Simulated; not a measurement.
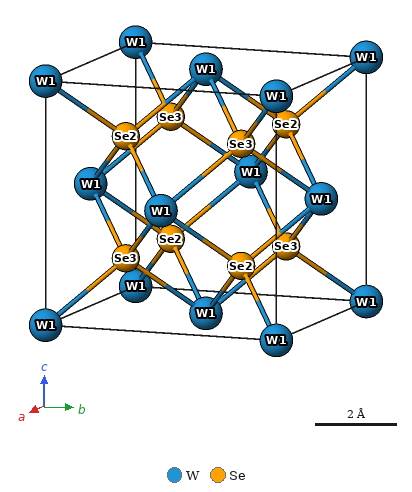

Figure 1. The input geometry (ball-and-stick view of the cell 4 times as large as that of the calculation, set on its symmetry axes, seen slightly off an axis; atoms are numbered from 1 in the order of the input). An atom can appear more than once, as a periodic image. Near neighbours in the periodic cell (some may lie outside the picture): W has 8 Se at 2.68 Å; Se has 4 W at 2.68 Å.

# Single-point calculation, with input and output: WSe₂

System: WSe₂ (Fm-3m, 3 atoms in the cell).
Method: independent-particle optics of PBE bands, plane waves, PAW, no spin polarisation.

The structure was built on a prototype by a generator. The geometry comes from this level: r2SCAN. Figures and captions count atoms from 1; the log counts them from 0 in places.

Input file
```yaml
crystal:
  lattice:
    - [0.0, 3.0924832564, 3.0924832564]
    - [3.0924832564, 0.0, 3.0924832564]
    - [3.0924832564, 3.0924832564, 0.0]
  atoms:
    - { symbol: W, position: [0.0, 0.0, 0.0] }
    - { symbol: Se, position: [0.25, 0.25, 0.25] }
    - { symbol: Se, position: [0.75, 0.75, 0.75] }
kpoints:
  mp_grid: { grid: [6, 6, 6] }
hamiltonian:
  xc: pbe
scf:
  occupations: { method: fermi_dirac, width: 0.02 }
output:
  optics:
    e_range: [0, 12]
    de: 0.05
    sigma: 0.1
    bands: { spectra_wanted_up_to: 12 }
```

Machine: 4 threads of Arm Neoverse V1, 24 GiB of memory available, shared host.

Run as:
```bash
dft run input.yaml --threads 4 --pin off --max-ram 3686MiB --backend cpu --events-out ev --progress --plain --runs-dir out
```

Output
```
Engine: dft, aarch64-unknown-linux-gnu
Pseudopotentials: kind: paw
Pseudopotential: W, paw, valence charge 14, recommended cutoff 420 eV (normal), W.paw
Pseudopotential: Se, paw, valence charge 16, recommended cutoff 420 eV (normal), Se.paw
Functional definition: PBE
  parameter kappa = 0.804
  parameter beta = 0.06672455060314922
  exchange = pbe_x(kappa = kappa, mu = beta*pi^2/3)
  correlation = pbe_c(beta = beta)
Crystal: 3 atoms, lattice volume = 59.150 Å³
Basis set: ecut = 420 eV, 1139 PW (Γ)
Bands: 28, of which v1, the nominal top of the filled ones, is band 23 counted from 1 (22 counted from 0)
Symmetry: 48 space group operations
Space group: Fm-3m (ITA 225), of the structure as read, at distance tolerance 3.9e-5 Å
k-points: 16 of 216
Non-local potential: W, projectors of the file, l = 0: 3, l = 1: 2, l = 2: 2, l = 3: 1
Non-local potential: Se, projectors of the file, l = 0: 2, l = 1: 2, l = 2: 3, l = 3: 1
PAW form: soft (Blöchl's): semilocal exchange-correlation on the pseudo side does not see the compensation charge
PAW one-centre angular grid: W, 590 points (default); XC on 64 Gauss nodes
PAW one-centre angular grid: Se, 590 points (default); XC on 64 Gauss nodes
Initial density: superposition of atomic densities (neutral atoms: chi_scale 0, normalization atom), corrected by the library's trained network
Initial wavefunctions: pseudopotential atomic-orbital guess
Functional: x = pbe(κ = 0.804, μ = 0.2195149727645171), c = pbe(β = 0.06672455060314922)
SCF iter   1: F=—  HF=-21322.229370 eV  |F-HF|=—  |Δ(HF+E_count)|=         —  Δρ=7.04e-3  dr2=2.08e-2  ethr=1.77e-3  ⟨swp⟩=6.0  Hψ=1882  notcnv=0
preconditioner: auto → LDOS  [metal: Δε(μ)=0.023 eV  Ē_g=8.467 eV  σ=0.020 eV  W_gap=0.27  n_scr=14 (ndim 8)  ℏωp=20.5 eV  f_vac=0.054  D(μ)=6.57/eV (n_scr^D=88)  β→1.0]
SCF iter   2: F=—  HF=-21322.230741 eV  |F-HF|=—  |Δ(HF+E_count)|=   1.37e-3  Δρ=1.91e-3  dr2=2.18e-3  ethr=4.52e-5  ⟨swp⟩=3.1  Hψ=826  notcnv=0  defer=3
SCF iter   3: F=—  HF=-21322.231223 eV  |F-HF|=—  |Δ(HF+E_count)|=   4.82e-4  Δρ=8.63e-4  dr2=4.52e-4  ethr=4.74e-6  ⟨swp⟩=2.2  Hψ=824  notcnv=0  defer=3
SCF iter   4: F=—  HF=-21322.231160 eV  |F-HF|=—  |Δ(HF+E_count)|=   6.27e-5  Δρ=4.57e-4  dr2=2.31e-4  ethr=9.82e-7  ⟨swp⟩=2.0  Hψ=815  notcnv=0  defer=3
SCF iter   5: F=—  HF=-21322.231102 eV  |F-HF|=—  |Δ(HF+E_count)|=   5.86e-5  Δρ=1.25e-4  dr2=8.07e-6  ethr=5.03e-7  ⟨swp⟩=2.0  Hψ=798  notcnv=0  defer=3
SCF iter   6: F=—  HF=-21322.231109 eV  |F-HF|=—  |Δ(HF+E_count)|=   6.76e-6  Δρ=3.57e-5  dr2=1.32e-6  ethr=1.75e-8  ⟨swp⟩=2.4  Hψ=668  notcnv=0  defer=3
SCF iter   7: F=—  HF=-21322.231107 eV  |F-HF|=—  |Δ(HF+E_count)|=   1.86e-6  Δρ=5.30e-6  dr2=2.44e-8  ethr=2.88e-9  ⟨swp⟩=2.0  Hψ=556  notcnv=0  defer=3
SCF iter   8: F=—  HF=-21322.231107 eV  |F-HF|=—  |Δ(HF+E_count)|=   1.51e-8  Δρ=1.25e-6  dr2=1.14e-9  ethr=5.30e-11  ⟨swp⟩=2.0  Hψ=616  notcnv=0  defer=3
SCF iter   9: F=—  HF=-21322.231107 eV  |F-HF|=—  |Δ(HF+E_count)|=  8.88e-10  Δρ=1.91e-7  dr2=1.53e-11  ethr=2.48e-12  ⟨swp⟩=2.1  Hψ=625  notcnv=0  defer=3
SCF iter  10: F=-21322.231107 eV  HF=-21322.231107 eV  |F-HF|=3.64e-12  |Δ(HF+E_count)|=  7.28e-12  Δρ=2.62e-8  dr2=5.59e-13  ethr=1.00e-12  ⟨swp⟩=3.9  Hψ=1173  notcnv=0
SCF 1 converged in 10 iterations: F = -21322.231107 eV  dr2 = 5.59e-13
  greatest PAW one-centre occupation: 1.000 electrons in one spin orbital (limit 2), on the Se atom at site 2 (counted from 0), in its partial waves of l = 2
```

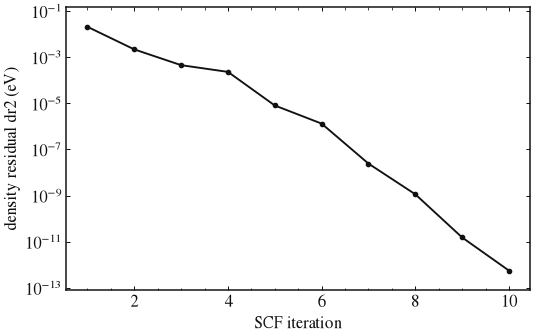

Figure 2. Convergence of the self-consistent field: density residual dr2 against the SCF iteration. The residual falls at every step.

```
NSCF: frozen V_eff on 16 k-points
Optics k sum: 0 of 16 k-points
Optics k sum: 1 of 16 k-points
Optics k sum: 2 of 16 k-points
Optics k sum: 3 of 16 k-points
Optics k sum: 4 of 16 k-points
Optics k sum: 5 of 16 k-points
Optics k sum: 6 of 16 k-points
Optics k sum: 7 of 16 k-points
Optics k sum: 8 of 16 k-points
Optics k sum: 9 of 16 k-points
Optics k sum: 10 of 16 k-points
Optics k sum: 11 of 16 k-points
Optics k sum: 12 of 16 k-points
Optics k sum: 13 of 16 k-points
Optics k sum: 14 of 16 k-points
Optics k sum: 15 of 16 k-points
Optics k sum: 16 of 16 k-points
Optics k sum: 0 of 16 k-points
Optics k sum: 1 of 16 k-points
Optics k sum: 2 of 16 k-points
Optics k sum: 3 of 16 k-points
Optics k sum: 4 of 16 k-points
Optics k sum: 5 of 16 k-points
Optics k sum: 6 of 16 k-points
Optics k sum: 7 of 16 k-points
Optics k sum: 8 of 16 k-points
Optics k sum: 9 of 16 k-points
Optics k sum: 10 of 16 k-points
Optics k sum: 11 of 16 k-points
Optics k sum: 12 of 16 k-points
Optics k sum: 13 of 16 k-points
Optics k sum: 14 of 16 k-points
Optics k sum: 15 of 16 k-points
Optics k sum: 16 of 16 k-points
Optics k sum: 0 of 16 k-points
Optics k sum: 1 of 16 k-points
Optics k sum: 2 of 16 k-points
Optics k sum: 3 of 16 k-points
Optics k sum: 4 of 16 k-points
Optics k sum: 5 of 16 k-points
Optics k sum: 6 of 16 k-points
Optics k sum: 7 of 16 k-points
Optics k sum: 8 of 16 k-points
Optics k sum: 9 of 16 k-points
Optics k sum: 10 of 16 k-points
Optics k sum: 11 of 16 k-points
Optics k sum: 12 of 16 k-points
Optics k sum: 13 of 16 k-points
Optics k sum: 14 of 16 k-points
Optics k sum: 15 of 16 k-points
Optics k sum: 16 of 16 k-points
Optics k sum: 0 of 16 k-points
Optics k sum: 1 of 16 k-points
Optics k sum: 2 of 16 k-points
Optics k sum: 3 of 16 k-points
Optics k sum: 4 of 16 k-points
Optics k sum: 5 of 16 k-points
Optics k sum: 6 of 16 k-points
Optics k sum: 7 of 16 k-points
Optics k sum: 8 of 16 k-points
Optics k sum: 9 of 16 k-points
Optics k sum: 10 of 16 k-points
Optics k sum: 11 of 16 k-points
Optics k sum: 12 of 16 k-points
Optics k sum: 13 of 16 k-points
Optics k sum: 14 of 16 k-points
Optics k sum: 15 of 16 k-points
Optics k sum: 16 of 16 k-points
Optics k sum: 0 of 16 k-points
Optics k sum: 1 of 16 k-points
Optics k sum: 2 of 16 k-points
Optics k sum: 3 of 16 k-points
Optics k sum: 4 of 16 k-points
Optics k sum: 5 of 16 k-points
Optics k sum: 6 of 16 k-points
Optics k sum: 7 of 16 k-points
Optics k sum: 8 of 16 k-points
Optics k sum: 9 of 16 k-points
Optics k sum: 10 of 16 k-points
Optics k sum: 11 of 16 k-points
Optics k sum: 12 of 16 k-points
Optics k sum: 13 of 16 k-points
Optics k sum: 14 of 16 k-points
Optics k sum: 15 of 16 k-points
Optics k sum: 16 of 16 k-points
output.optics: what the bands over the 43 summed would add to eps1, eps2 and the energy-loss function is held between a lower and an upper bound (6 Lanczos steps). eps1, eps2 and their loss function (loss_summed_bands) are given on every row as the summed bands alone make them. Along an axis, on a row where the two bounds hold the loss function to about 1 % of the greater of itself and 0.5 % of |1/eps|, its cell (loss_completed) is given, with the completed eps1 and eps2 that it is formed of (a cell that is left empty reads nan in the table and null in the record). The two bounds hold it so along every axis on all 240 rows up to 12.000 eV. The run works to bound the rows up to 12.000 eV and no higher ones: a peak of the loss function over that energy may be left empty with no warning. To have the run work for it, set output.optics.bands.spectra_wanted_up_to to a higher energy. perfect_screening_sum, loss_f_sum_n_eff and, beside carriers, perfect_screening_limit are those of loss_summed_bands: over the bounded function the two sums would run over rows that are not all bounded, and lack what the bands left out lay past the top of the energy grid. Bounded is said of the bands left out alone, which are those that the basis at basis.ecutwfc holds: it says nothing of that cutoff, of the k-point mesh, of what the sum inside its cells errs by (eps2_relative_error), of the factors of all_electron_strengths, nor of how far the SCF is converged. The bands left out are taken at the k-points, and what their mean over the points' cells stands off that by is in neither bound: the run's estimate of it, which the test of a row counts in, is 0.04 % of |eps| at the most among the values given; where the mean stood off by over 0.5 % the points' spread read 0.1 to 3 times that
SCF converged after 10 iterations
Free energy (F): -21322.231107 eV
Harris-Foulkes:  -21322.231107 eV  (|F-HF|=3.64e-12)
Internal energy: -21322.223510 eV  (E = F + TS)
E sigma→0 (E₀):  -21322.227308 eV
Entropy (-TS):   -0.007597 eV (-2.532 meV/atom)
Fermi energy:    13.679542 eV
--- Per-component energies (eV) ---
  E_band       = -811.091632
  E_kinetic    = 687.980230
  E_local      = -5206.145122  (includes V_loc(G=0)·N_el)
  E_nonlocal   = -1187.242035
  E_hartree    = 2509.606885
  E_xc         = -475.012724
  E_vxc        = -434.932749  (∫ρ·V_xc dr)
  E_paw        = -12386.767935  (= ΣΔE_a)
  E_vpaw       = 310.035543  (= ΣTr[D̂ρ^β])
  E_aug_tail   = -0.001230  (compensation charges beyond the density's cutoff)
  E_ewald      = -5264.641580
  E_smearing   = -0.007597  (= −TS)
  E_closure    = 0.000000  (closes the sum)
  Σ components = -21322.231107   (vs F -21322.231107, Δ=0.00e0)
--- Band table (eV; the first three rows and the last of 16) ---
  k-point 0: bands = ["-60.4270", "-34.4241", "-34.4241", "-34.4229", "-34.4229", "-34.4229", "-34.4175", "-34.4175", "-34.4175", "-34.4103", "-34.4103", "-24.6671", "-24.6671", "-24.6671", "-1.9365", "2.3138", "7.8835", "7.8835", "7.8835", "12.8493", "12.8493", "13.2679", "13.2679", "13.2679", "17.8824", "18.0278", "18.0278", "18.0278"]
  k-point 1: bands = ["-60.4270", "-34.4232", "-34.4232", "-34.4225", "-34.4225", "-34.4223", "-34.4179", "-34.4178", "-34.4178", "-34.4112", "-34.4112", "-24.6717", "-24.6679", "-24.6679", "-1.6774", "1.8534", "8.0733", "8.0733", "8.6160", "11.8319", "11.8319", "12.0207", "13.9919", "13.9919", "16.0150", "17.3091", "17.3091", "18.8196"]
  k-point 2: bands = ["-60.4269", "-34.4215", "-34.4215", "-34.4209", "-34.4207", "-34.4207", "-34.4187", "-34.4187", "-34.4187", "-34.4138", "-34.4138", "-24.6808", "-24.6693", "-24.6693", "-0.9885", "0.9595", "8.5192", "8.5192", "9.7597", "10.3789", "10.9991", "10.9991", "13.6954", "13.6954", "15.1497", "17.5845", "17.5845", "19.6500"]
  k-point 15: bands = ["-60.4268", "-34.4223", "-34.4216", "-34.4206", "-34.4201", "-34.4201", "-34.4198", "-34.4191", "-34.4179", "-34.4145", "-34.4121", "-24.6828", "-24.6768", "-24.6739", "0.0291", "0.4223", "6.4648", "7.7715", "9.2939", "10.7239", "11.4397", "13.2585", "13.9312", "14.6795", "15.4204", "16.1593", "17.8729", "18.8865"]
```

File optics_head.txt
```
# E[eV]	eps2_interband_xx	eps2_interband_yy	eps2_interband_zz	eps2_interband_xy	eps2_interband_xz	eps2_interband_yz	eps1_interband_xx	eps1_interband_yy	eps1_interband_zz	eps1_interband_xy	eps1_interband_xz	eps1_interband_yz	eps2_xx	eps2_yy	eps2_zz	eps2_xy	eps2_xz	eps2_yz	eps1_xx	eps1_yy	eps1_zz	eps1
# format = dft-optics/6
# intraband_term = drude
# n_periodic_directions = 3
# eps1_interband_at_0(xx yy zz xy xz yz) = 420.727100 420.727100 420.727100 -0.000000 0.000000 0.000000
# eps1_interband_at_0_completed(xx yy zz) = 420.810007 420.810007 420.810007
# k_sum = mesh_cells
# eps2_relative_error = 0.0016
# drude_weight_relative_error = 0.0310
# eps1_interband_at_0_relative_error = 0.0070
# f_sum_interband_n_eff(xx yy zz) = 21.587977 21.587977 21.587977
# f_sum_interband_n_eff_momentum_only(xx yy zz) = 18.916250 18.916250 18.916250
# fermi_ev = 13.670781
# fermi_mp_grid = 6 6 6
# fermi_mp_shift = 0 0 0
# occupation_method = fermi_dirac
# smearing_width_ev = 2e-2
# drude_damping_ev = 0e0
# drude_plasma_energy_squared_ev2(xx yy zz xy xz yz) = 37.731918 37.731918 37.731918 -0.000000 0.000000 0.000000
# drude_plasma_energy_ev(xx yy zz) = 6.142631 6.142631 6.142631
# f_sum_intraband_n_eff(xx yy zz) = 1.618625 1.618625 1.618625
# unresolved_interband_energy_squared_ev2(xx yy zz xy xz yz) = 0.000000 0.000000 0.000000 0.000000 0.000000 0.000000
# f_sum_unresolved_interband_n_eff(xx yy zz) = 0.000000 0.000000 0.000000
# f_sum_n_eff(xx yy zz) = 23.206602 23.206602 23.206602 of n_electrons = 46.000000
# loss_f_sum_n_eff(xx yy zz) = 23.207773 23.207773 23.207773
# perfect_screening_sum(xx yy zz) = 1.000000 1.000000 1.000000
# perfect_screening_sum_on_rows(xx yy zz) = 0.999990 0.999990 0.999990
# perfect_screening_limit(xx yy zz) = 1.000000 1.000000 1.000000
# the maxima of the summed bands' own loss function (the loss_summed_bands columns) are measured between the rows too: peak_sampling_summed_bands says what part of their heights the rows count for, and missed_extrema_summed_bands lists those of which they count for under four fifths, the half width
# peak_sampling_summed_bands_xx(least_part_sampled least_sampled_at_ev n_extrema n_missed) = 9.492935e-1 1.7342999033231936 12 0
# peak_sampling_summed_bands_yy(least_part_sampled least_sampled_at_ev n_extrema n_missed) = 9.492935e-1 1.7342999033231938 12 0
# peak_sampling_summed_bands_zz(least_part_sampled least_sampled_at_ev n_extrema n_missed) = 9.492935e-1 1.7342999033231932 12 0
# peak_sampling_completed and missed_extrema_completed say the same of the loss function that is bounded in the bands left out (the loss_completed columns), of its maxima between two points that are bounded alone
# peak_sampling_completed_xx(least_part_sampled least_sampled_at_ev n_extrema n_missed) = 9.376833e-1 1.7325314741985571 12 0
# peak_sampling_completed_yy(least_part_sampled least_sampled_at_ev n_extrema n_missed) = 9.376833e-1 1.7325314741985576 12 0
# peak_sampling_completed_zz(least_part_sampled least_sampled_at_ev n_extrema n_missed) = 9.376833e-1 1.7325314741985571 12 0
# n_bands = 43
# n_bands_set_by = photon_energy
# the loss_summed_bands columns' heights are not shown to be converged in n_bands (drawn for output.optics.bands)
# valid_up_to_ev = 19.167472
# evaluated_top_ev = 97.950000
# all_electron_strengths = true
# band_completion = completed
# the eps1, eps2 and loss_summed_bands columns, and eps_inf_summed_bands or eps1_interband_at_0, are the summed bands' own on every row. eps_inf is eps_inf_completed where that is given along all three axes. loss_summed_bands is the loss function of that eps1 and eps2 (beside carriers the total's).
# response = whole
# tolerance = 0.01
# method = lanczos_chains
# lanczos_steps = 6
# chains_run = together
# ended_by = wanted_rows_settled
# boundable_up_to_ev = 19.167472
# wanted_up_to_ev = 12.000000
# the run works to bound the rows up to wanted_up_to_ev and no higher ones, so that a peak of the completed columns over that energy may read nan with no warning: a higher spectra_wanted_up_to under output.optics.bands (a deck at auto types it in the place of auto) has the run work for it too
# change_inside_cells = 0.0004 (estimated)
# the bands left out are taken at the k-points, and what their mean over the points' cells stands off that by is in neither bound: this much, as a part of |eps| at the most among the values given, which the test of a row counts in (under method = linear_solves it holds an estimate of how far a sum a
# bound_at_0(xx yy zz) = bounded bounded bounded
# rows_by_bound_xx(bounded bounds_too_wide limited_by_band_error limited_by_mesh_spread above_boundable_range not_finite) = 240 0 0 0 0 0
# rows_by_bound_yy(bounded bounds_too_wide limited_by_band_error limited_by_mesh_spread above_boundable_range not_finite) = 240 0 0 0 0 0
# rows_by_bound_zz(bounded bounds_too_wide limited_by_band_error limited_by_mesh_spread above_boundable_range not_finite) = 240 0 0 0 0 0
# bounded_ranges_ev_xx = 0.050000-12.000000
# bounded_ranges_ev_yy = 0.050000-12.000000
# bounded_ranges_ev_zz = 0.050000-12.000000
```

Results in brief

```json
{"quantity": "outcome", "value": "converged"}
{"quantity": "space group (tolerance 0.01 Å)", "value": "Fm-3m (225)"}
{"quantity": "electrons treated", "value": "46"}
{"quantity": "free energy", "value": "−21322.2311 eV"}
{"quantity": "Fermi energy", "value": "13.680 eV"}
{"quantity": "band gap", "value": "none (metallic)"}
{"quantity": "wall time", "value": "22 s (CPU time 83 s)"}
{"quantity": "peak memory", "value": "0.7 GiB"}
```

Notes

The program warns: the optical spectrum is taken on partly filled bands. Spin–orbit coupling is left out, which matters for W.
